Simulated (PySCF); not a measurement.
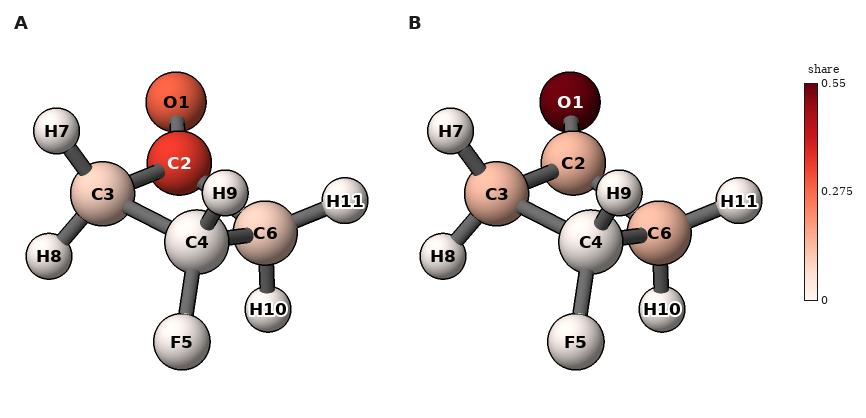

Each panel colours the atoms by their Löwdin share in one orbital (up to four of the largest shares; other atoms are shown as zero). Computed geometry: PBE0-D3(BJ)/def2-SVP optimisation. No frequency run is at hand to confirm it as a minimum. Level of theory: ωB97X-D/def2-SVPD (PySCF 2.14.0).

**The panels show the HOMO, LUMO, in some order. Which is which?**

A: LUMO, 0.78 eV; C2 0.34, O1 0.28, C3 0.09, C6 0.09
B: HOMO, −9.47 eV; O1 0.54, C2 0.14, C6 0.13, C3 0.13

The TDDFT wB97X-D/def2-SVPD run behind this (11 atoms in its input) took 38 s of wall time on one thread (processor not recorded).
